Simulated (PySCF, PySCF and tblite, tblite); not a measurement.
# C5H8ClNO: a path driven as rotation about a bond, and NMR exchange

How fast is rotation about a bond in C5H8ClNO (`C/C(Cl)=C(/C)C(N)=O`), and when do the exchanging lines merge?

Programs: PySCF 2.14.0 with density-fitted response routines of our own, and tblite 0.8.0. All values are computed, except where a source is named. Atoms count from 0 throughout.

### 1 The molecule as given

16 atoms, charge 0, multiplicity 1; geometry from: force field or distance geometry start.

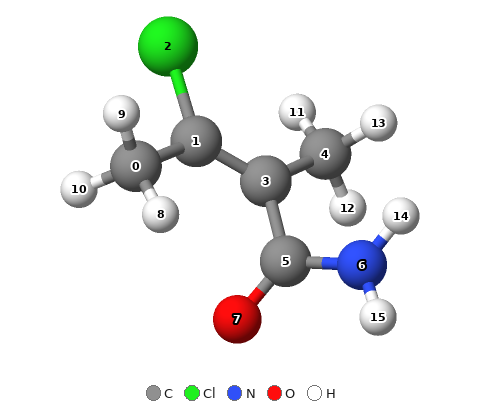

The starting geometry (carbon grey, chlorine green, nitrogen blue, oxygen red, hydrogen white), atoms numbered.

### 2 GFN2-xTB relaxation, start minimum

The job: settings as JSON, then the geometry in Å.

```
{"job": {"xc": "GFN2-xTB", "basis": "xTB", "kind": "relax"}, "charge": 0, "multiplicity": 1}
C      2.222500     0.263000    -0.283500
C      1.077300    -0.676400    -0.006600
Cl     1.654200    -2.262500     0.492500
C     -0.237600    -0.399900    -0.055400
C     -1.360000    -1.365100     0.243100
C     -0.665700     0.941200    -0.502100
N     -1.479900     1.596400     0.363600
O     -0.300900     1.440600    -1.555700
H      1.907800     1.309900    -0.317400
H      2.973800     0.200900     0.504900
H      2.679700     0.013900    -1.241700
H     -1.067400    -2.414300     0.133400
H     -2.191000    -1.204300    -0.455900
H     -1.734800    -1.215900     1.248900
H     -1.717800     1.247700     1.285400
H     -1.767700     2.533800     0.135000
```

The run is started by

```bash
> OMP_NUM_THREADS=1 python ens_run.py task.json out
```

This one command runs the whole study; its stages follow in the order run.

Log:

```text
step      E/eV     max force
  0    -715.98568    1.196
  1    -716.00957    1.153
  2    -716.02439    0.267
  3    -716.03165    0.241
  4    -716.03947    0.325
  5    -716.04322    0.209
  6    -716.04802    0.256
  7    -716.05096    0.211
  8    -716.05315    0.120
  9    -716.05481    0.096
 10    -716.05657    0.153
 11    -716.05795    0.136
 12    -716.05871    0.055
 13    -716.05910    0.048
 14    -716.05946    0.080
 15    -716.05997    0.097
 16    -716.06061    0.084
 17    -716.06127    0.072
 18    -716.06186    0.078
 19    -716.06246    0.096
 20    -716.06323    0.092
 21    -716.06436    0.122
 22    -716.06593    0.146
 23    -716.06778    0.122
 24    -716.06959    0.106
 25    -716.07140    0.128
 26    -716.07348    0.124
 27    -716.07563    0.143
 28    -716.07770    0.174
 29    -716.07983    0.182
 30    -716.08235    0.143
 31    -716.08535    0.135
 32    -716.08846    0.148
 33    -716.09107    0.180
 34    -716.09208    0.132
 35    -716.09435    0.287
 36    -716.09666    0.145
 37    -716.09978    0.117
 38    -716.10189    0.196
 39    -716.10387    0.191
 40    -716.10585    0.128
 41    -716.10785    0.088
 42    -716.10942    0.093
 43    -716.11074    0.104
 44    -716.11218    0.118
 45    -716.11338    0.115
 46    -716.11423    0.096
 47    -716.11509    0.063
 48    -716.11569    0.050
 49    -716.11605    0.056
 50    -716.11650    0.045
 51    -716.11675    0.044
 52    -716.11692    0.039
 53    -716.11709    0.030
 54    -716.11733    0.043
 55    -716.11760    0.042
 56    -716.11784    0.042
 57    -716.11806    0.039
 58    -716.11825    0.030
 59    -716.11841    0.026
 60    -716.11851    0.021
 61    -716.11859    0.026
 62    -716.11866    0.028
 63    -716.11875    0.025
 64    -716.11883    0.023
 65    -716.11891    0.020
 66    -716.11896    0.017
 67    -716.11901    0.017
 68    -716.11907    0.019
 69    -716.11915    0.023
 70    -716.11926    0.029
 71    -716.11938    0.028
 72    -716.11948    0.024
 73    -716.11956    0.020
 74    -716.11965    0.025
 75    -716.11977    0.033
 76    -716.11990    0.031
 77    -716.12000    0.024
 78    -716.12009    0.021
 79    -716.12017    0.018
 80    -716.12026    0.022
 81    -716.12031    0.021
 82    -716.12034    0.018
 83    -716.12036    0.015
 84    -716.12039    0.014
 85    -716.12043    0.014
 86    -716.12046    0.014
 87    -716.12049    0.014
 88    -716.12053    0.015
 89    -716.12058    0.016
 90    -716.12062    0.014
 91    -716.12066    0.015
 92    -716.12069    0.016
 93    -716.12074    0.016
 94    -716.12079    0.017
 95    -716.12083    0.012
 96    -716.12085    0.011
 97    -716.12087    0.012
 98    -716.12088    0.011
 99    -716.12090    0.011
100    -716.12092    0.008
101    -716.12093    0.010
102    -716.12094    0.008
103    -716.12096    0.013
104    -716.12098    0.012
105    -716.12100    0.013
106    -716.12101    0.012
107    -716.12103    0.011
108    -716.12104    0.010
109    -716.12106    0.009
110    -716.12107    0.009
111    -716.12109    0.010
112    -716.12110    0.008
113    -716.12111    0.005
114    -716.12111    0.004
115    -716.12111    0.004
116    -716.12112    0.005
117    -716.12112    0.005
118    -716.12112    0.005
119    -716.12113    0.005
120    -716.12113    0.009
121    -716.12114    0.008
122    -716.12115    0.008
123    -716.12116    0.007
124    -716.12117    0.009
125    -716.12118    0.012
126    -716.12120    0.012
127    -716.12122    0.011
128    -716.12124    0.012
129    -716.12126    0.012
130    -716.12128    0.014
131    -716.12129    0.011
132    -716.12131    0.008
133    -716.12131    0.009
134    -716.12132    0.008
135    -716.12133    0.006
136    -716.12133    0.003
137    -716.12133    0.003
138    -716.12134    0.004
139    -716.12134    0.003
140    -716.12134    0.002
```

Gain 0.136 eV; displacement 0.33 Å root mean square.

### 3 Relaxed scan, rotation

The job: settings as JSON, then the geometry in Å.

```
{"job": {"xc": "GFN2-xTB", "basis": "xTB", "coordinate": [["t", [3, 5, 6, 14], 0.25], ["t", [3, 5, 6, 15], 0.25], ["t", [7, 5, 6, 14], 0.25], ["t", [7, 5, 6, 15], 0.25]], "kind": "drive"}, "charge": 0, "multiplicity": 1}
C      2.289256     0.162306    -0.385080
C      1.105262    -0.666260    -0.040418
Cl     1.545404    -2.289541     0.413027
C     -0.182545    -0.304391    -0.018412
C     -1.284368    -1.260840     0.346853
C     -0.585781     1.095571    -0.349100
N     -1.752078     1.489518     0.221371
O      0.034188     1.845935    -1.075959
H      1.979189     1.166054    -0.657853
H      2.979946     0.197924     0.457103
H      2.814555    -0.284255    -1.228552
H     -0.982362    -2.281124     0.125345
H     -2.187309    -1.039466    -0.217844
H     -1.509806    -1.209408     1.413277
H     -2.223973     0.948309     0.921653
H     -2.047175     2.438612     0.063177
```

Log:

```text
point  coordinate     E/eV
  0     17.300     -716.08387
  1     31.800     -715.97891
  2     46.600     -715.82928
  3     61.800     -715.67420
  4     77.400     -715.56289
  5     93.100     -715.53382
  6    108.800     -715.59419
  7    124.300     -715.73512
  8    139.300     -715.89048
  9    153.900     -716.02027
 10    168.400     -716.09707
 11    182.800     -716.10847
```

Hardware: 1 thread of Arm Neoverse V1, shared host.

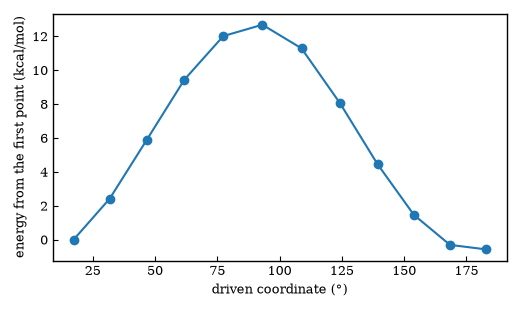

Energy along the scan.

### 4 Nudged elastic band, leg 1

The job, as its differences from that of step 3:

```diff
@@ -1,2 +1,2 @@
-{"job": {"xc": "GFN2-xTB", "basis": "xTB", "coordinate": [["t", [3, 5, 6, 14], 0.25], ["t", [3, 5, 6, 15], 0.25], ["t", [7, 5, 6, 14], 0.25], ["t", [7, 5, 6, 15], 0.25]], "kind": "drive"}, "charge": 0, "multiplicity": 1}
+{"job": {"xc": "GFN2-xTB", "basis": "xTB", "kind": "neb"}, "charge": 0, "multiplicity": 1}
 C      2.289256     0.162306    -0.385080
```

Log:

```text
image   E - E0 / eV
  0       0.0000
  1       0.2537
  2       0.5884
  3       0.3544
  4       0.0657
  5       0.0086
  6       0.0000
```

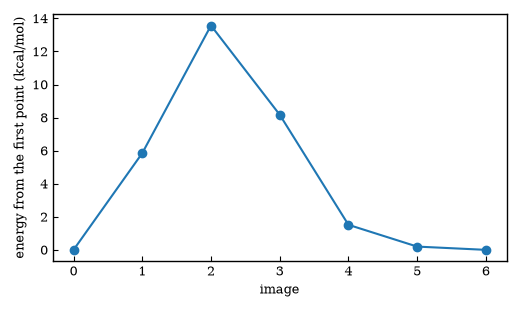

Energy along the band.

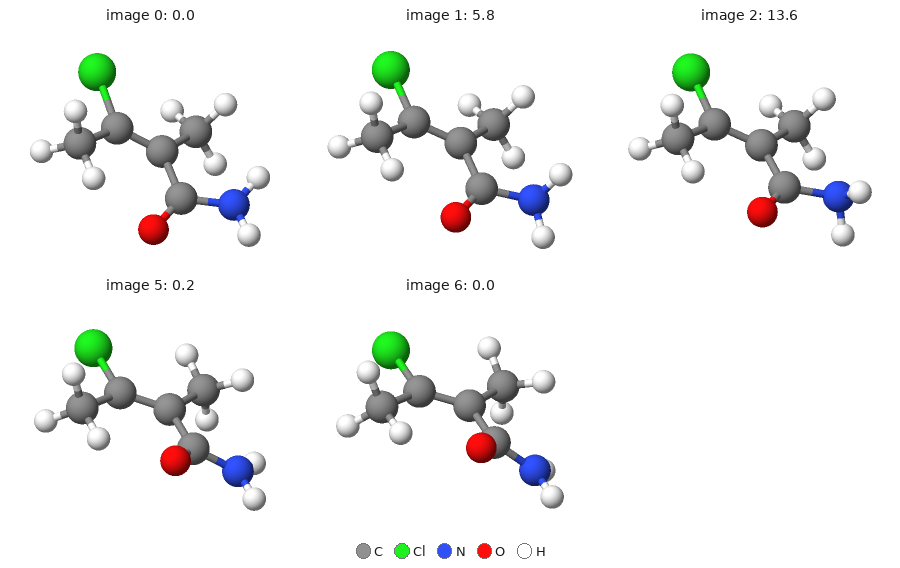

Images along the band, with energies in kcal/mol.

### 5 Saddle search, leg 1

The job: settings as JSON, then the geometry in Å.

```
{"job": {"xc": "GFN2-xTB", "basis": "xTB", "kind": "saddle"}, "charge": 0, "multiplicity": 1}
C      2.309889     0.137552    -0.400906
C      1.121688    -0.699440    -0.095526
Cl     1.548722    -2.360169     0.171958
C     -0.167002    -0.325342     0.010313
C     -1.266765    -1.294514     0.331322
C     -0.572511     1.086187    -0.128529
N     -1.928803     1.307008     0.287792
O      0.120119     1.993279    -0.530496
H      2.017060     1.165520    -0.585778
H      3.013709     0.101000     0.430650
H      2.819024    -0.257214    -1.279647
H     -0.974836    -2.309728     0.080332
H     -2.166909    -1.028180    -0.213770
H     -1.501084    -1.252951     1.393637
H     -1.928225     2.018198     1.015536
H     -2.444076     1.718794    -0.486887
```

Log:

```text
step      E/eV     max force
  0    -715.53295   0.0163
  1    -715.53363   0.1587
  2    -715.53399   0.0425
  3    -715.53337   0.0088
  4    -715.53382   0.0151
  5    -715.53423   0.0204
  6    -715.53471   0.0110
  7    -715.53520   0.0286
  8    -715.53491   0.0075
  9    -715.53516   0.0112
 10    -715.53538   0.0144
 11    -715.53560   0.0107
 12    -715.53588   0.0180
 13    -715.53615   0.0164
 14    -715.53636   0.0410
 15    -715.53627   0.0107
 16    -715.53641   0.0060
 17    -715.53654   0.0220
 18    -715.53648   0.0040
lowest wavenumbers (cm-1): -446.0 34.0 59.3 79.4 103.2 226.9
```

Hardware: 1 thread of Arm Neoverse V1, shared host.

Point group C1; 1 imaginary mode, 446i cm⁻¹, carried by H15, H14. Steps downhill from it reached both ends.

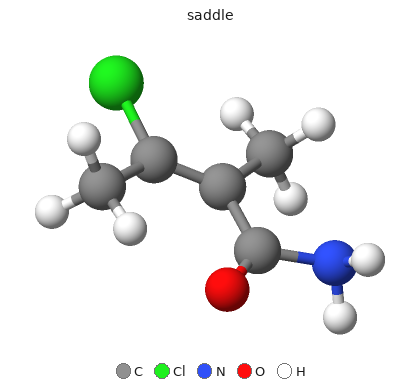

The saddle point.

### 6 Saddle search, other pyramid

The job: settings as JSON, then the geometry in Å.

```
{"job": {"xc": "GFN2-xTB", "basis": "xTB", "kind": "saddle"}, "charge": 0, "multiplicity": 1}
C      2.310732     0.138149    -0.401321
C      1.127235    -0.704699    -0.093230
Cl     1.558397    -2.371982     0.122726
C     -0.158895    -0.328014     0.032172
C     -1.266689    -1.286061     0.356613
C     -0.563958     1.083253    -0.109622
N     -1.936585     1.294073     0.254650
O      0.137997     1.995492    -0.483542
H      2.046223     1.190419    -0.389037
H      3.104139    -0.055993     0.319310
H      2.692674    -0.116043    -1.390391
H     -0.931895    -2.315191     0.277318
H     -2.103519    -1.126236    -0.317749
H     -1.624541    -1.106066     1.368419
H     -2.517465     0.685493    -0.317434
H     -2.072495     0.971574     1.210081
```

Log:

```text
step      E/eV     max force
  0    -715.26334   0.6614
  1    -715.34135   0.1985
  2    -715.35918   0.1184
  3    -715.35899   0.2735
  4    -715.36160   0.0797
  5    -715.36237   0.0847
  6    -715.36302   0.0225
  7    -715.36312   0.0385
  8    -715.36324   0.0210
  9    -715.36318   0.0896
 10    -715.36342   0.0120
 11    -715.36360   0.0436
 12    -715.36351   0.0130
 13    -715.36361   0.0125
 14    -715.36375   0.0245
 15    -715.36391   0.0303
 16    -715.36413   0.0193
 17    -715.36438   0.0492
 18    -715.36426   0.0085
 19    -715.36444   0.0164
 20    -715.36464   0.0193
 21    -715.36487   0.0114
 22    -715.36518   0.0301
 23    -715.36500   0.0051
 24    -715.36520   0.0104
 25    -715.36540   0.0122
 26    -715.36561   0.0075
 27    -715.36591   0.0190
 28    -715.36623   0.0220
 29    -715.36657   0.0210
 30    -715.36701   0.0352
 31    -715.36747   0.0242
 32    -715.36789   0.0619
 33    -715.36773   0.0081
 34    -715.36802   0.0203
 35    -715.36830   0.0184
 36    -715.36863   0.0230
 37    -715.36884   0.0361
 38    -715.36902   0.0248
 39    -715.36887   0.0884
 40    -715.36908   0.0240
 41    -715.36920   0.0133
 42    -715.36918   0.0326
 43    -715.36923   0.0036
lowest wavenumbers (cm-1): -415.1 35.0 85.7 145.5 148.6 218.8
```

Hardware: 1 thread of Arm Neoverse V1, shared host.

Point group Cs; 1 imaginary mode, 415i cm⁻¹, carried by H15, H14. It was not shown to link both ends.

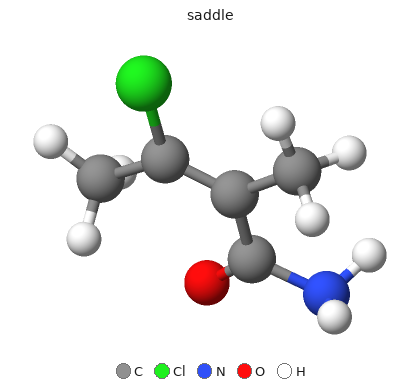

The saddle point.

### 7 Shieldings, start: BHandHLYP/pcSseg-1

The job: settings as JSON, then the geometry in Å.

```
{"job": {"kind": "nmr", "xc": "BHandHLYP", "basis": "pcSseg-1", "pop": false}, "charge": 0, "multiplicity": 1}
C      2.289256     0.162306    -0.385080
C      1.105262    -0.666260    -0.040418
Cl     1.545404    -2.289541     0.413027
C     -0.182545    -0.304391    -0.018412
C     -1.284368    -1.260840     0.346853
C     -0.585781     1.095571    -0.349100
N     -1.752078     1.489518     0.221371
O      0.034188     1.845935    -1.075959
H      1.979189     1.166054    -0.657853
H      2.979946     0.197924     0.457103
H      2.814555    -0.284255    -1.228552
H     -0.982362    -2.281124     0.125345
H     -2.187309    -1.039466    -0.217844
H     -1.509806    -1.209408     1.413277
H     -2.223973     0.948309     0.921653
H     -2.047175     2.438612     0.063177
```

Log:

```text
coarse grid: 14168 points
cycle   1  E = -785.0728207285  dE =  1.498e+00  |g| = 8.546e-01  |ddm| = 3.690e+00
cycle   2  E = -784.9087518727  dE =  1.641e-01  |g| = 1.300e+00  |ddm| = 2.062e+00
cycle   3  E = -785.2259938463  dE = -3.172e-01  |g| = 1.204e-01  |ddm| = 1.399e+00
cycle   4  E = -785.2283268720  dE = -2.333e-03  |g| = 6.596e-02  |ddm| = 1.306e-01
cycle   5  E = -785.2292313820  dE = -9.045e-04  |g| = 1.472e-02  |ddm| = 5.991e-02
cycle   6  E = -785.2292852178  dE = -5.384e-05  |g| = 4.344e-03  |ddm| = 1.981e-02
cycle   7  E = -785.2292907068  dE = -5.489e-06  |g| = 1.814e-03  |ddm| = 5.973e-03
final grid: 132968 points
cycle   8  E = -785.2728539498  dE = -1.928e-05  |g| = 4.571e-03  |ddm| = 2.029e-02
cycle   9  E = -785.2728526406  dE =  1.309e-06  |g| = 5.426e-03  |ddm| = 7.622e-03
cycle  10  E = -785.2728585529  dE = -5.912e-06  |g| = 6.912e-04  |ddm| = 4.659e-03
cycle  11  E = -785.2728586397  dE = -8.681e-08  |g| = 2.014e-04  |ddm| = 6.353e-04
cycle  12  E = -785.2728586476  dE = -7.975e-09  |g| = 7.931e-05  |ddm| = 3.020e-04
cycle  13  E = -785.2728586492  dE = -1.527e-09  |g| = 2.315e-05  |ddm| = 8.146e-05
cycle  14  E = -785.2728586493  dE = -1.535e-10  |g| = 8.691e-06  |ddm| = 3.904e-05
converged SCF energy = -785.2728586493

GIAO shielding tensors (ppm)
atom      isotropic    diamagn.    paramagn.     s11        s22        s33       span
  0 C      161.317     245.272     -83.955    145.714    152.523    185.714     40.000
  1 C       21.360     254.828    -233.468    -86.532     47.290    103.322    189.853
  2 Cl     687.480    1148.245    -460.765    499.648    646.693    916.099    416.452
  3 C       55.641     262.269    -206.628    -48.169     72.650    142.442    190.610
  4 C      167.228     244.684     -77.456    157.062    162.518    182.105     25.043
  5 C       11.560     243.026    -231.465    -82.262     21.148     95.795    178.057
  6 N      153.679     323.847    -170.167     66.086    159.724    235.227    169.141
  7 O      -79.182     403.517    -482.699   -353.325   -210.441    326.220    679.545
  8 H       27.227      29.793      -2.566     19.877     28.033     33.769     13.891
  9 H       30.138      28.347       1.792     26.078     28.418     35.919      9.841
 10 H       29.840      28.085       1.756     25.872     28.113     35.536      9.663
 11 H       29.080      29.647      -0.567     23.067     30.965     33.209     10.143
 12 H       30.154      29.908       0.246     25.456     29.229     35.776     10.320
 13 H       30.107      29.838       0.268     26.922     27.400     35.998      9.076
 14 H       27.004      33.702      -6.699     20.998     27.840     32.174     11.176
 15 H       27.138      30.231      -3.093     22.753     23.510     35.151     12.398
```

It took 23 s on 1 thread of Arm Neoverse V1, shared host; peak memory 0.83 GiB.

This run: HOMO -8.27 eV, LUMO 0.16 eV; dipole 3.22 D.

### 8 Shieldings, saddle of leg 1: BHandHLYP/pcSseg-1

The job: settings as JSON, then the geometry in Å.

```
{"job": {"kind": "nmr", "xc": "BHandHLYP", "basis": "pcSseg-1", "pop": false}, "charge": 0, "multiplicity": 1}
C      2.310732     0.138149    -0.401321
C      1.127235    -0.704699    -0.093230
Cl     1.558397    -2.371982     0.122726
C     -0.158895    -0.328014     0.032172
C     -1.266689    -1.286061     0.356613
C     -0.563958     1.083253    -0.109622
N     -1.936585     1.294073     0.254650
O      0.137997     1.995492    -0.483542
H      2.046223     1.190419    -0.389037
H      3.104139    -0.055993     0.319310
H      2.692674    -0.116043    -1.390391
H     -0.931895    -2.315191     0.277318
H     -2.103519    -1.126236    -0.317749
H     -1.624541    -1.106066     1.368419
H     -1.969201     1.996879     0.989545
H     -2.422114     1.712018    -0.535861
```

Log:

```text
coarse grid: 14168 points
cycle   1  E = -785.0419162008  dE =  1.441e+00  |g| = 8.658e-01  |ddm| = 3.688e+00
cycle   2  E = -784.8848974158  dE =  1.570e-01  |g| = 1.299e+00  |ddm| = 1.939e+00
cycle   3  E = -785.2006282959  dE = -3.157e-01  |g| = 1.228e-01  |ddm| = 1.316e+00
cycle   4  E = -785.2032612323  dE = -2.633e-03  |g| = 6.434e-02  |ddm| = 1.647e-01
cycle   5  E = -785.2041142222  dE = -8.530e-04  |g| = 1.628e-02  |ddm| = 6.456e-02
cycle   6  E = -785.2041765967  dE = -6.237e-05  |g| = 5.565e-03  |ddm| = 2.119e-02
cycle   7  E = -785.2041854737  dE = -8.877e-06  |g| = 2.151e-03  |ddm| = 7.614e-03
final grid: 132968 points
cycle   8  E = -785.2474894803  dE = -1.786e-05  |g| = 4.640e-03  |ddm| = 2.125e-02
cycle   9  E = -785.2474874963  dE =  1.984e-06  |g| = 5.737e-03  |ddm| = 8.973e-03
cycle  10  E = -785.2474943301  dE = -6.834e-06  |g| = 7.029e-04  |ddm| = 5.529e-03
cycle  11  E = -785.2474944212  dE = -9.113e-08  |g| = 2.048e-04  |ddm| = 6.121e-04
cycle  12  E = -785.2474944292  dE = -7.981e-09  |g| = 8.260e-05  |ddm| = 3.100e-04
cycle  13  E = -785.2474944308  dE = -1.621e-09  |g| = 2.227e-05  |ddm| = 8.958e-05
cycle  14  E = -785.2474944309  dE = -1.585e-10  |g| = 9.810e-06  |ddm| = 4.136e-05
converged SCF energy = -785.2474944309

GIAO shielding tensors (ppm)
atom      isotropic    diamagn.    paramagn.     s11        s22        s33       span
  0 C      160.120     245.400     -85.280    142.221    152.361    185.777     43.556
  1 C       14.222     254.520    -240.298    -95.744     34.452    103.958    199.702
  2 Cl     659.202    1148.028    -488.826    470.965    613.956    892.685    421.720
  3 C       50.464     261.107    -210.644    -53.014     66.931    137.474    190.487
  4 C      161.437     241.630     -80.193    152.853    161.167    170.292     17.439
  5 C       -6.120     243.470    -249.590   -109.686      8.912     82.415    192.101
  6 N      184.683     317.491    -132.807    145.699    166.221    242.129     96.429
  7 O     -259.140     405.100    -664.241   -684.362   -403.547    310.488    994.850
  8 H       26.954      30.078      -3.124     19.666     27.358     33.839     14.173
  9 H       30.016      28.265       1.751     25.560     29.014     35.475      9.915
 10 H       29.722      28.109       1.613     26.035     27.783     35.349      9.315
 11 H       29.115      29.616      -0.501     22.822     30.669     33.853     11.032
 12 H       29.414      28.762       0.652     24.602     28.712     34.929     10.327
 13 H       29.416      28.314       1.102     25.556     27.533     35.159      9.603
 14 H       29.717      29.804      -0.088     25.570     26.198     37.383     11.813
 15 H       29.712      29.611       0.101     25.525     26.201     37.411     11.885
```

Wall time 30 s (1 thread of Arm Neoverse V1, shared host); peak memory 0.85 GiB.

In short: HOMO -8.29 eV, LUMO -0.69 eV; dipole 1.17 D.

The fields below are evaluated on a grid from the run's orbitals.

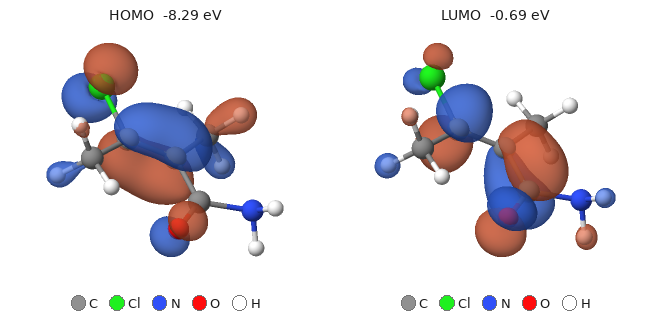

Frontier orbitals at BHandHLYP/pcSseg-1; each surface holds 70 % of the orbital's density, blue and red mark the sign.

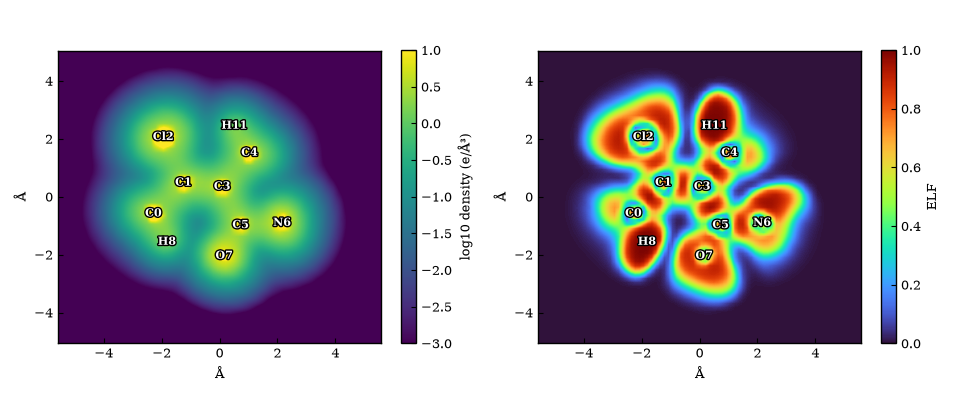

Density (left) and ELF (right) in a plane through or near 10 of the atoms.

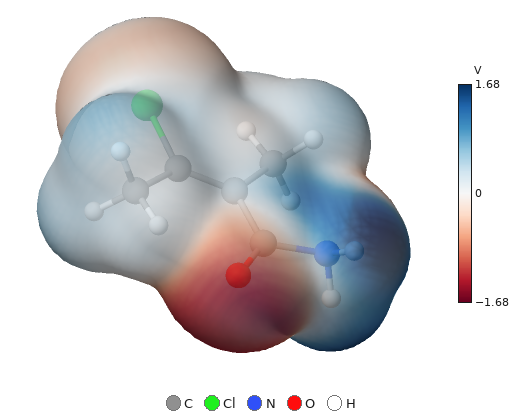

Electrostatic potential on the surface of density 0.002 e/bohr³; red is low, blue high. It runs from -1.45 V near O7 to 1.68 V near H14.

(Continued in part 2 of 2.)
